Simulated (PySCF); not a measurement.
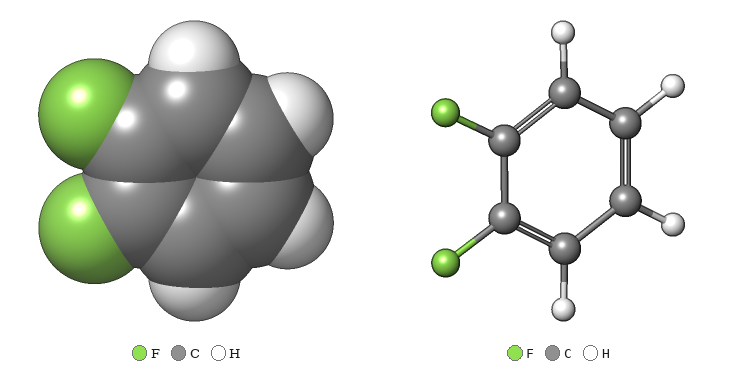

The same structure drawn twice, from different directions.

What does the picture show?

The molecule is C₆H₄F₂. SMILES: `Fc1ccccc1F`. Independent rings (smallest set): 1 of 6 members, 1 of them aromatic. Among its groups: C–F bond. The point group is C2v. All atoms lie on one plane. Coordination: 6 C trigonal planar.

More results for the same structure follow; atom numbers are the same in all pictures, views and colours differ. The geometry was computed by an optimisation with PBE0-D3(BJ)/def2-TZVP. No frequency run is at hand to confirm it as a minimum.

Ring current

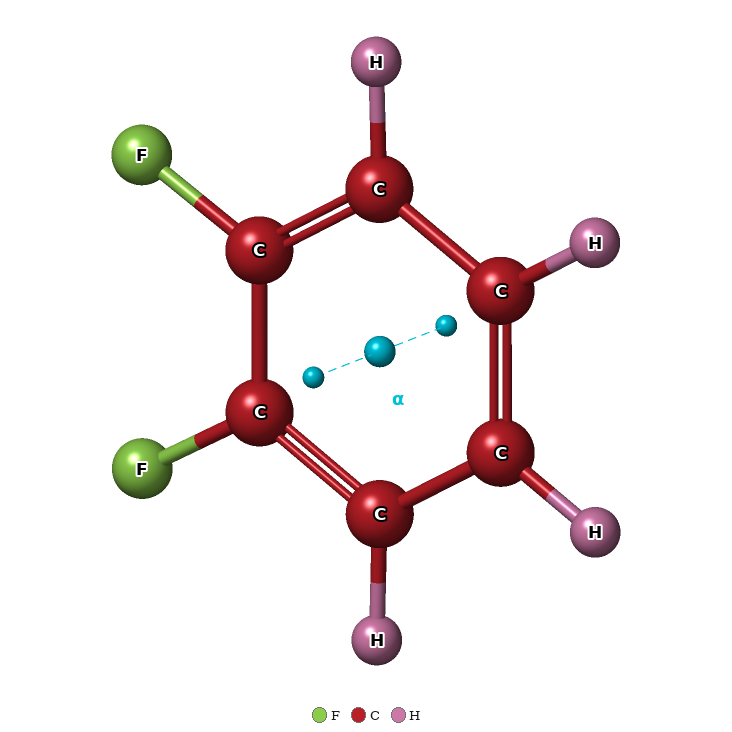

The small points mark where nucleus-independent chemical shifts (NICS) were computed: at the centre of each lettered ring and 1 Å above and below it. No frequency run is at hand to confirm it as a minimum. Properties computed with GIAO KT3/pcSseg-2 NMR shielding, non-relativistic, gas phase (PySCF 2.14.0).

Give NICS(0), NICS(1) and the out-of-plane component NICS(1)zz for each ring (means of the two sides).

```tsv
ring	members	NICS(0)	NICS(1)	NICS(1)zz
α	C6	−11.7	−10.0	−26.9
```

Values in ppm.

> What do the values say about the ring currents?

Ring α: diatropic, as in an aromatic ring. NICS is one index among several.

Spin–spin coupling

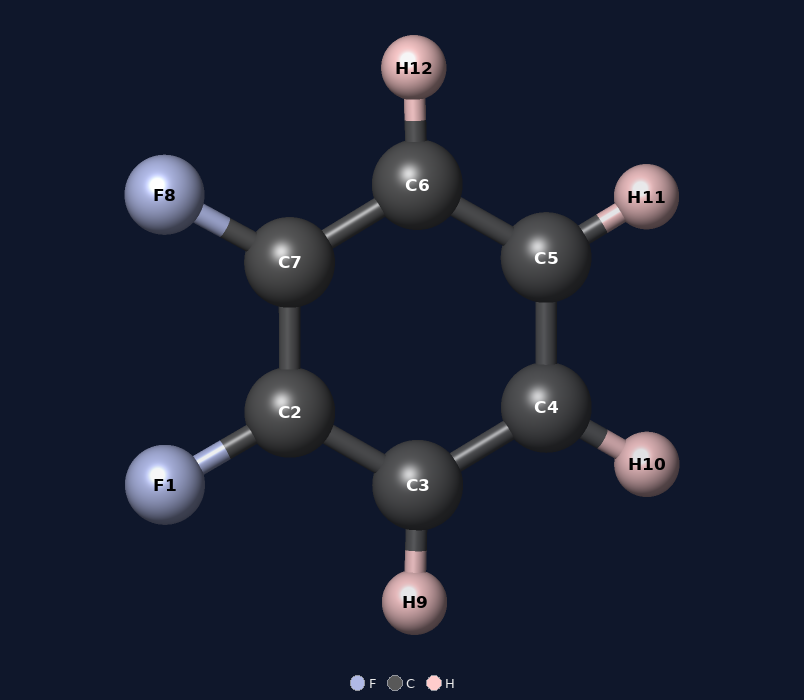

No frequency run is at hand to confirm it as a minimum. Level of theory: B97-2/pcJ-2 indirect spin-spin coupling, non-relativistic, gas phase (PySCF 2.14.0). Isotopes: 13C, 19F, 1H.

Give the spin–spin coupling constants of these pairs, with the number of bonds between them: F1/C3, C2/F8, F1/C4, F1/H9.

```tsv
pair	bonds apart	J (Hz)
F1, C3	2	13.3
C2, F8	2	8.8
F1, C4	3	4.2
F1, H9	3	10.5
```

Density functionals are unreliable for couplings to fluorine, so those rows may be far off.

NMR shielding

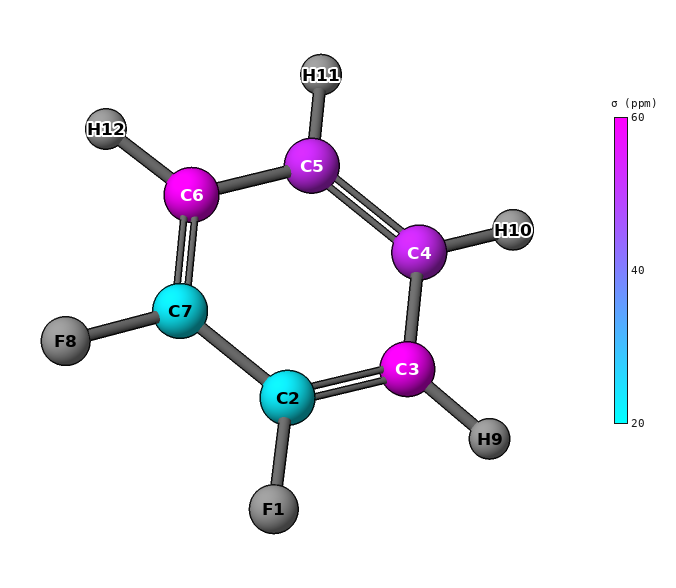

Atoms are coloured by their isotropic NMR shieldings (C only, the others grey). No frequency run is at hand to confirm it as a minimum. Method: GIAO PBE0/pcSseg-2 NMR shielding, non-relativistic, gas phase (PySCF 2.14.0).

List the isotropic NMR shieldings of the C atoms.

```
atom  σ (ppm)
  C2     22.4
  C3     59.5
  C4     53.0
  C5     53.1
  C6     59.5
  C7     22.4
```

Wall time of the runs with 12 atoms in the input: KT3/pcSseg-2 NMR shielding, 54 s; PBE0/pcSseg-2 NMR shielding, 69 s; B97-2/pcJ-2 indirect spin-spin coupling, 2.1 min; PBE0-D3(BJ)/def2-TZVP geometry optimisation, 3.5 min. They ran on 2 threads of Intel Xeon Platinum 8375C. The times give a sense of scale, and aren't a controlled comparison. The hosts were shared with other jobs.
